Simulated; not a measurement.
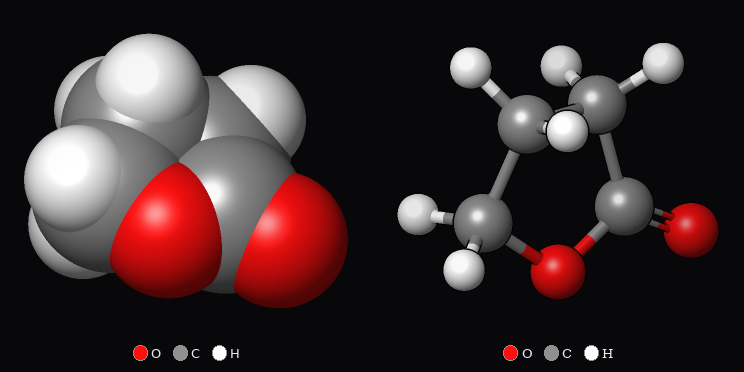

The same structure drawn twice, from different directions.

The computed structure is the end point of a PBE0-D4/def2-TZVP optimisation.

**Count the atoms of each element.**

C4H6O2, 12 atoms: 4 carbon, 6 hydrogen and 2 oxygen.

**Describe its rings.**

Independent rings (smallest set): 1 of 5 members.

**How many bonds of each kind are drawn?**

6 C–H, 3 C–O, 3 C–C.

**Give the symmetry (Schoenflies symbol).**

C1.

More results for the same structure follow; atom numbers are the same in all pictures, views and colours differ.

## Geometry

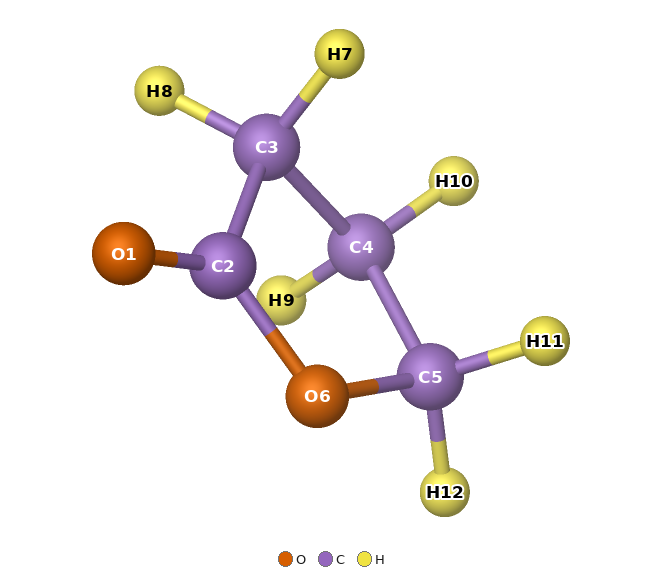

List the bonds and their lengths.

```tsv
bond	length (Å)	order
O1–C2	1.192	double
C2–C3	1.514	single
C2–O6	1.353	single
C3–C4	1.519	single
C3–H7	1.095	single
C3–H8	1.088	single
C4–C5	1.524	single
C4–H9	1.092	single
C4–H10	1.090	single
C5–O6	1.428	single
C5–H11	1.095	single
C5–H12	1.090	single
```

## Vibrations

Harmonic vibrations computed with RKS PBE0-D4/def2-TZVP at a stationary point of the same level.

**How many vibrational modes are there, and where do they lie?**

30 modes: 150, 210, 496, 536, 643, 693, 818, 887, 901, 956, 1023, 1091, 1102, 1193, 1200, 1226, 1265, 1307, 1345, 1403, 1456, 1492, 1523, 1891, 3054, 3071, 3081, 3131, 3141, 3156 cm⁻¹.

## Electronic properties

Properties computed with RKS revPBE-D4/def2-TZVPP.

**Estimate the HOMO energy (Kohn–Sham orbital).**

−6.13 eV.

**What is the dispersion correction?**

−82.4 kJ/mol.

**Estimate the LUMO energy (Kohn–Sham orbital).**

−0.73 eV.

## Charges

The questions are on Mulliken charges. Properties computed with RKS PBE0-D4/def2-TZVP.

**Which atom carries the highest charge (most positive or least negative)?**

C2 (0.22 e).

**And the lowest?**

O1 (−0.29 e).

Give the Mulliken charges atom by atom.

```csv
atom,value (e)
O1,−0.29
C2,0.22
C3,−0.20
C4,−0.23
C5,−0.05
O6,−0.19
H7,0.13
H8,0.14
H9,0.12
H10,0.12
H11,0.11
H12,0.12
```

Mulliken values depend strongly on the basis set and can even reverse the polarity of a bond.

Time and hardware: 3 timed runs behind this (inputs of 12 atoms) took 2.3 s to 5.1 min of wall time each, on 4 threads of Arm Neoverse N1. For example: revPBE-D4/def2-TZVPP single point, 3.8 s; PBE0-D4/def2-TZVP vibrational analysis, 5.1 min. Launch command: `dft run in.yaml --threads 4 --pin off --events-out ev --progress --plain --max-ram 10444MiB`. The times give a sense of scale, and aren't a controlled comparison. The hosts were shared with other jobs. The program was a development build.
